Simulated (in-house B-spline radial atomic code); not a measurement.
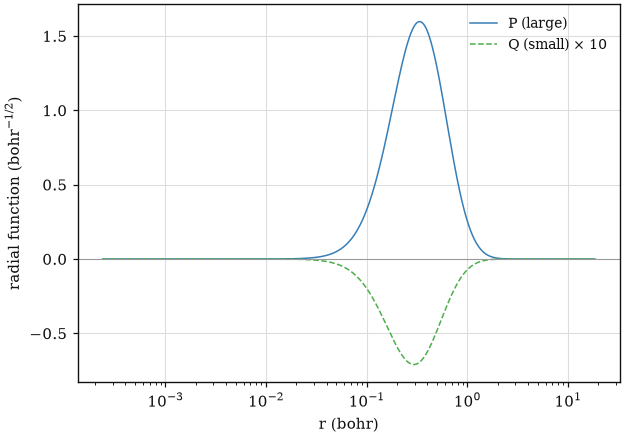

The polonium ion Po⁷⁺; electrons: [Xe] 4f13 5d9 6g1 (open shells shared over both j by 2j + 1). Method: Dirac-Hartree-Fock, average of configuration, Fermi nucleus, basis-set limit; computed with an in-house B-spline radial code.

```
Z = 84
electrons = 77.0
configuration = [Xe] 4f13 5d9 6g1
hamiltonian = dirac
method = hf
spin_polarised = False
nucleus = fermi
rms_radius = 5.5628
mass_number = 209
atomic_mass = 208.982430361
speed_of_light = 137.035999084
```

The plot shows the large and small radial components of one occupied spinor.

Which spinor (n, l, j) is it?

It is 4f7/2. The spinor has κ = −4: the large component has l = 3 and 0 radial nodes, the small one has l = 4. The small component carries 0.17 % of the norm; ⟨r⟩ = 0.423 bohr and the eigenvalue is −320.9 eV. The nodes of P give n − l − 1 and its extent picks the shell; Q has as many nodes as P for κ < 0 and one more for κ > 0.

Time and hardware: the run behind this took 1.5 s on one thread (processor not recorded).
